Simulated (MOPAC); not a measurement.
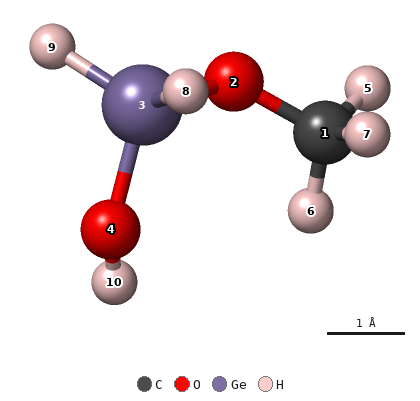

Fig. 1: The input geometry (ball-and-stick view, seen at a tilt; atoms are numbered from 1 in the order of the input). Sticks mark near contacts. Bond lengths as drawn: C–H 1.10 Å, C–O 1.38 Å, Ge–H 1.50 Å, Ge–O 1.68 to 1.70 Å and H–O 0.91 Å.

# CH6GeO2: frequency calculation (part 1 of 3)

CH6GeO2, SMILES C[O][GeH2][OH], computed with PM7, closed shell, dispersion built in (MOPAC 23.2.5).

The geometry was optimised with PM7.

The input (input.mop):
```
PM7 FORCE THERMO CHARGE=0 AUX(PRECISION=9) THREADS=1
frequencies of CH6GeO2

C     -0.287953 1     1.441805 1    -0.173649 1
O     -0.783731 1     0.159641 1    -0.140330 1
Ge     0.079105 1    -1.257810 1     0.220611 1
O      1.436214 1    -1.345503 1    -0.764264 1
H     -1.172310 1     2.087170 1    -0.295082 1
H      0.388596 1     1.555321 1    -1.031735 1
H      0.235683 1     1.676720 1     0.763518 1
H      0.655393 1    -1.174907 1     1.605474 1
H     -0.866760 1    -2.330086 1    -0.246859 1
H      1.714668 1    -0.999778 1    -1.553671 1
```

Run on 1 thread of Intel Xeon (Granite Rapids), 192 GiB of memory available, shared host.

Command:
```bash
mopac input.mop
```

Output:
```
MOPAC v23.2.5
PM7 CALCULATION RESULTS

 *  PM7        - The PM7 Hamiltonian to be used
 *
 *
 *
 *                 CHARGE ON SYSTEM = 0
 *
 *
 *
 *  FORCE      - FORCE CALCULATION SPECIFIED
 *  THREADS=1  - MULTI-THREADING NOT USED
 *  AUX        - OUTPUT AUXILIARY INFORMATION
 *  THERMO     - THERMODYNAMIC QUANTITIES TO BE CALCULATED
PM7 FORCE THERMO CHARGE=0 AUX(PRECISION=9) THREADS=1
 frequencies of CH6GeO2

   ATOM   CHEMICAL          X               Y               Z
  NUMBER   SYMBOL      (ANGSTROMS)     (ANGSTROMS)     (ANGSTROMS)

     1       C         -0.28795300  *   1.44180500  *  -0.17364900  *
     2       O         -0.78373100  *   0.15964100  *  -0.14033000  *
     3      Ge          0.07910500  *  -1.25781000  *   0.22061100  *
     4       O          1.43621400  *  -1.34550300  *  -0.76426400  *
     5       H         -1.17231000  *   2.08717000  *  -0.29508200  *
     6       H          0.38859600  *   1.55532100  *  -1.03173500  *
     7       H          0.23568300  *   1.67672000  *   0.76351800  *
     8       H          0.65539300  *  -1.17490700  *   1.60547400  *
     9       H         -0.86676000  *  -2.33008600  *  -0.24685900  *
    10       H          1.71466800  *  -0.99977800  *  -1.55367100  *

          CARTESIAN COORDINATES

    NO.       ATOM           X           Y           Z

     1         C         -0.2880      1.4418     -0.1736
     2         O         -0.7837      0.1596     -0.1403
     3        Ge          0.0791     -1.2578      0.2206
     4         O          1.4362     -1.3455     -0.7643
     5         H         -1.1723      2.0872     -0.2951
     6         H          0.3886      1.5553     -1.0317
     7         H          0.2357      1.6767      0.7635
     8         H          0.6554     -1.1749      1.6055
     9         H         -0.8668     -2.3301     -0.2469
    10         H          1.7147     -0.9998     -1.5537

           Empirical Formula: C H6 O2 Ge  =    10 atoms

      MOLECULAR POINT GROUP   :   C1

      RHF CALCULATION, NO. OF DOUBLY OCCUPIED LEVELS = 13

          HEAT OF FORMATION =    -102.207298 KCALS/MOLE

          CARTESIAN COORDINATE DERIVATIVES

   NUMBER  ATOM         X            Y            Z

     1       C      0.010448    -0.006325     0.003874
     2       O     -0.037544     0.007320    -0.009290
     3      Ge      0.038322    -0.010783    -0.011778
     4       O     -0.007180    -0.000116     0.019930
     5       H      0.014682    -0.000927    -0.003196
     6       H     -0.000135    -0.008919    -0.008227
     7       H     -0.009292     0.010554     0.013619
     8       H      0.001169     0.003941     0.008213
     9       H     -0.016963     0.008459     0.001534
    10       H      0.006492    -0.003205    -0.014679

 DIPOLE           X         Y         Z       TOTAL
 POINT-CHG.     0.824     0.252     2.011     2.188
 HYBRID        -0.534    -0.058    -0.780     0.947
 SUM            0.290     0.195     1.232     1.280

          GRADIENT NORM =   0.07319

          MOLECULAR WEIGHT =  122.65

          ROTATIONAL CONSTANTS IN CM(-1)

          A =    0.31855332   B =    0.11907664   C =    0.09456214

           PRINCIPAL MOMENTS OF INERTIA IN UNITS OF 10**(-40)*GRAM-CM**2

          A =       87.8746   B =      235.0818   C =      296.0249

          ORIENTATION OF MOLECULE IN FORCE CALCULATION

    NO.       ATOM         X         Y         Z

     1          C      -1.9048   -1.1563    0.1749
     2          O      -0.5297   -1.1563    0.1749
     3         Ge       0.4896    0.2020    0.1749
     4          O       0.0582    1.2176   -1.0907
     5          H      -2.1906   -2.2093    0.3258
     6          H      -2.2753   -0.7949   -0.7941
     7          H      -2.2899   -0.5307    0.9922
     8          H       0.2381    1.0383    1.3972
     9          H       1.8192   -0.4018   -0.1867
    10          H      -0.3836    1.1556   -1.8788

    FIRST DERIVATIVES WILL BE USED IN THE CALCULATION OF SECOND DERIVATIVES

          ESTIMATED TIME TO COMPLETE CALCULATION =        0.00 SECONDS

    FOR POINT-GROUP C1   THERE ARE   1 UNIQUE SYMMETRY FUNCTIONS.

 STEP:   1 TIME =     0.00 SECS, INTEGRAL =      0.00 TIME LEFT: 172800.00
 STEP:   2 TIME =     0.01 SECS, INTEGRAL =      0.01 TIME LEFT: 172799.99
 STEP:   3 TIME =     0.00 SECS, INTEGRAL =      0.01 TIME LEFT: 172799.99
 STEP:   4 TIME =     0.00 SECS, INTEGRAL =      0.01 TIME LEFT: 172799.99
 STEP:   5 TIME =     0.00 SECS, INTEGRAL =      0.01 TIME LEFT: 172799.99
 STEP:   6 TIME =     0.01 SECS, INTEGRAL =      0.02 TIME LEFT: 172799.98
 STEP:   7 TIME =     0.00 SECS, INTEGRAL =      0.02 TIME LEFT: 172799.98
 STEP:   8 TIME =     0.00 SECS, INTEGRAL =      0.02 TIME LEFT: 172799.98
 STEP:   9 TIME =     0.00 SECS, INTEGRAL =      0.02 TIME LEFT: 172799.98
 STEP:  10 TIME =     0.01 SECS, INTEGRAL =      0.02 TIME LEFT: 172799.98
 STEP:  11 TIME =     0.00 SECS, INTEGRAL =      0.02 TIME LEFT: 172799.98
 STEP:  12 TIME =     0.00 SECS, INTEGRAL =      0.02 TIME LEFT: 172799.98
 STEP:  13 TIME =     0.00 SECS, INTEGRAL =      0.02 TIME LEFT: 172799.98
 STEP:  14 TIME =     0.00 SECS, INTEGRAL =      0.02 TIME LEFT: 172799.98
 STEP:  15 TIME =     0.00 SECS, INTEGRAL =      0.02 TIME LEFT: 172799.98
 STEP:  16 TIME =     0.00 SECS, INTEGRAL =      0.02 TIME LEFT: 172799.98
 STEP:  17 TIME =     0.00 SECS, INTEGRAL =      0.02 TIME LEFT: 172799.98
 STEP:  18 TIME =     0.01 SECS, INTEGRAL =      0.03 TIME LEFT: 172799.97
 STEP:  19 TIME =     0.00 SECS, INTEGRAL =      0.03 TIME LEFT: 172799.97
 STEP:  20 TIME =     0.00 SECS, INTEGRAL =      0.03 TIME LEFT: 172799.97
 STEP:  21 TIME =     0.00 SECS, INTEGRAL =      0.03 TIME LEFT: 172799.97
 STEP:  22 TIME =     0.01 SECS, INTEGRAL =      0.04 TIME LEFT: 172799.96
 STEP:  23 TIME =     0.00 SECS, INTEGRAL =      0.04 TIME LEFT: 172799.96
 STEP:  24 TIME =     0.00 SECS, INTEGRAL =      0.04 TIME LEFT: 172799.96
 STEP:  25 TIME =     0.00 SECS, INTEGRAL =      0.04 TIME LEFT: 172799.96
 STEP:  26 TIME =     0.01 SECS, INTEGRAL =      0.05 TIME LEFT: 172799.95
 STEP:  27 TIME =     0.00 SECS, INTEGRAL =      0.05 TIME LEFT: 172799.95
 STEP:  28 TIME =     0.00 SECS, INTEGRAL =      0.05 TIME LEFT: 172799.95
 STEP:  29 TIME =     0.00 SECS, INTEGRAL =      0.05 TIME LEFT: 172799.95
 STEP:  30 TIME =     0.01 SECS, INTEGRAL =      0.05 TIME LEFT: 172799.95

(To convert to Hartree/Bohr^2, multiply by (10^(-21) x N x a0^2)/(4.184 x 627.51) =  0.0642)

           FORCE MATRIX IN MILLIDYNES/ANGSTROM

                  C  1       O  2      Ge  3       O  4       H  5       H  6
 ------------------------------------------------------------------------------
     C    1  11.785273
     O    2   5.237600   8.660063
    Ge    3   0.549066   2.336044   6.656158
     O    4   0.073768   0.291840   2.729938   6.547382
     H    5   3.322881   0.800367   0.037031   0.012529   4.127532
     H    6   3.337986   0.784896   0.071928   0.022508   0.456732   4.128926
     H    7   3.320257   0.766155   0.075800   0.009856   0.454754   0.463983
     H    8   0.070147   0.263275   2.089960   0.297982   0.007571   0.002186
     H    9   0.070052   0.296921   2.075171   0.274819   0.018526   0.004249
     H   10   0.028219   0.069408   0.524183   3.948711   0.005352   0.010323

                  H  7       H  8       H  9       H 10
 ------------------------------------------------------
     H    7   4.112591
     H    8   0.012992   2.610887
     H    9   0.003063   0.294572   2.607471
     H   10   0.004678   0.063068   0.050025   4.415670

          HEAT OF FORMATION =    -102.207298 KCALS/MOLE

          ZERO POINT ENERGY      39.346 KCAL/MOL

           NORMAL COORDINATE ANALYSIS (Total motion = 1 Angstrom)

   Root No.       1         2         3         4         5         6         7         8

                 1 A       2 A       3 A       4 A       5 A       6 A       7 A       8 A

                  57.0      93.8     149.7     230.5     245.0     471.5     530.8     541.8

           1    0.0028   -0.0026   -0.0238    0.0345   -0.0272    0.0238    0.0786    0.0226
           2    0.0026   -0.0360   -0.0777    0.0421   -0.0345    0.0067    0.0272    0.0061
           3    0.0222    0.0728   -0.0033    0.0048    0.0009   -0.0040    0.0011    0.0009
           4    0.0038   -0.0027   -0.0290    0.0409   -0.0305    0.0230    0.0521    0.0143
           5   -0.0053   -0.0065    0.0290   -0.0634    0.0414   -0.0072    0.1508    0.0419
           6   -0.0206   -0.0718    0.0809    0.0569   -0.0121   -0.0135    0.0026   -0.0094
           7   -0.0049   -0.0153   -0.0027   -0.0214    0.0170   -0.0171   -0.0295   -0.0076
           8    0.0039    0.0026   -0.0008   -0.0084    0.0002    0.0045   -0.0414    0.0006
           9    0.0037    0.0011   -0.0169   -0.0157    0.0014    0.0101   -0.0035   -0.0027
          10    0.0148    0.0733    0.0619    0.0090   -0.0476    0.0161    0.0037   -0.0112
          11   -0.0143    0.0273    0.0484    0.0538    0.0109   -0.0029    0.0216   -0.0823
          12   -0.0184   -0.0098    0.0036    0.0198    0.0184   -0.0156    0.0009    0.0349
          13    0.0036    0.0345    0.0505   -0.0542    0.0344    0.0086    0.1945    0.0561
          14   -0.0323   -0.0251   -0.1122    0.0659   -0.0502    0.0119   -0.0072   -0.0028
          15   -0.2199    0.2197   -0.0973   -0.0055    0.0102    0.0002   -0.0021    0.0039
          16   -0.0374   -0.1003   -0.0027    0.0955   -0.0532    0.0269    0.0475    0.0095
          17    0.2375   -0.1538   -0.0349    0.0724   -0.0567    0.0085   -0.0038   -0.0020
          18    0.1256    0.0659    0.0052   -0.0074    0.0023   -0.0052   -0.0004    0.0017
          19    0.0416    0.0585   -0.1102    0.0545   -0.0532    0.0341    0.0265    0.0112
          20   -0.1919    0.0472   -0.1679    0.0724   -0.0486    0.0146   -0.0106   -0.0016
          21    0.1895    0.0375    0.0251   -0.0081   -0.0011   -0.0053    0.0094    0.0020
          22   -0.0392   -0.0793    0.0814   -0.0716    0.0376    0.3682    0.0088   -0.0074
          23    0.0157   -0.0119    0.0060   -0.0105    0.0172   -0.0136    0.0063    0.0561
          24   -0.0119   -0.0029   -0.0035   -0.0199   -0.0076    0.0764    0.0030   -0.0471
          25    0.0080    0.0024   -0.0471    0.0157   -0.0194   -0.1377    0.0928   -0.0499
          26    0.0114    0.0086   -0.0770    0.0386   -0.0742   -0.1649    0.1204   -0.0384
          27    0.0392    0.0564   -0.0581    0.0415    0.0051   -0.2621    0.1359   -0.1055
          28    0.0465    0.0993   -0.0154    0.3011    0.3932    0.0291   -0.0687    0.2123
          29   -0.0373    0.0444    0.1416    0.0156   -0.2230   -0.1017   -0.1808    0.5110
          30   -0.0350   -0.0270    0.0417   -0.1450   -0.2221   -0.0224    0.0370   -0.0787

   Root No.       9        10        11        12        13        14        15        16

                 9 A      10 A      11 A      12 A      13 A      14 A      15 A      16 A

                 590.1     625.1     710.0     784.8    1109.3    1113.3    1260.4    1292.2

           1    0.0091    0.0046   -0.0242   -0.0065    0.0006    0.0054   -0.1949   -0.0008
           2    0.0004    0.0006   -0.0047   -0.0013   -0.0530   -0.0483   -0.0027    0.0041
           3   -0.0013    0.0002   -0.0010    0.0009    0.0503   -0.0513   -0.0039   -0.0403
           4    0.0102    0.0028   -0.0077   -0.0004    0.0006   -0.0034    0.1897   -0.0005
           5   -0.0090   -0.0039   -0.0166   -0.0048    0.0268    0.0228    0.0268    0.0000
           6   -0.0119    0.0017   -0.0056   -0.0014   -0.0220    0.0215    0.0025   -0.0029
           7    0.0007   -0.0094   -0.0032    0.0026   -0.0001   -0.0001   -0.0022    0.0000
           8   -0.0049    0.0219   -0.0004   -0.0036   -0.0004   -0.0003   -0.0035   -0.0000
           9    0.0024   -0.0297   -0.0037    0.0066   -0.0005    0.0004   -0.0004   -0.0001
          10   -0.0153    0.0290    0.0125   -0.0284    0.0002   -0.0002    0.0002    0.0000
          11    0.0243   -0.0641   -0.0135    0.0203   -0.0004   -0.0003   -0.0019    0.0000
          12    0.0018    0.0963    0.0278   -0.0554    0.0002   -0.0001    0.0011   -0.0000
          13   -0.0010   -0.0026   -0.0113    0.0027   -0.3450   -0.2341   -0.1607   -0.0325
          14    0.0040    0.0028   -0.0086   -0.0037    0.0535    0.0578    0.0255    0.0713
          15    0.0014    0.0022    0.0003    0.0036   -0.0827    0.0917   -0.0010    0.4084
          16    0.0074   -0.0017   -0.0257   -0.0092    0.3671   -0.1725   -0.1798    0.1542
          17    0.0027    0.0006   -0.0103   -0.0029    0.0927    0.0711   -0.0327    0.1506
          18    0.0001    0.0034   -0.0010    0.0019   -0.0692    0.0764    0.0141   -0.0189
          19    0.0193    0.0094   -0.0284   -0.0052   -0.0453    0.3878   -0.1460   -0.1057
          20    0.0048    0.0010   -0.0098   -0.0025    0.0788    0.0833   -0.0314   -0.2694
          21   -0.0004    0.0029   -0.0026    0.0012   -0.0769    0.0725    0.0027    0.1422
          22    0.0475    0.1162    0.2982    0.2547    0.0067    0.0112   -0.0422   -0.0008
          23    0.3671   -0.1514    0.2551   -0.1580    0.0016    0.0083   -0.0208   -0.0002
          24   -0.2395    0.1377   -0.1053    0.1619    0.0023   -0.0015    0.0157    0.0002
          25   -0.0858    0.0097    0.1772    0.0849    0.0070    0.0064   -0.0043    0.0002
          26   -0.3110   -0.1855    0.3582   -0.0118    0.0142    0.0150   -0.0499   -0.0003
          27    0.2134    0.3272    0.0250    0.3212    0.0109    0.0021   -0.0205   -0.0002
          28   -0.0646   -0.0124    0.0307    0.0229   -0.0008    0.0012   -0.0032   -0.0003
          29    0.0367   -0.1721   -0.0208    0.2059    0.0017    0.0032   -0.0025   -0.0001
          30    0.0258    0.1072    0.0131   -0.0746    0.0005   -0.0011    0.0070    0.0003

   Root No.      17        18        19        20        21        22        23        24

                17 A      18 A      19 A      20 A      21 A      22 A      23 A      24 A

                1299.0    1397.5    2010.3    2186.8    2645.0    2649.1    2734.0    2795.9
```

Cost: the MOPAC run behind this (10 atoms in its input) took 0.1 s of wall time on one thread of Intel Xeon 6975P-C (Granite Rapids). The machine was shared, so the time is rough.
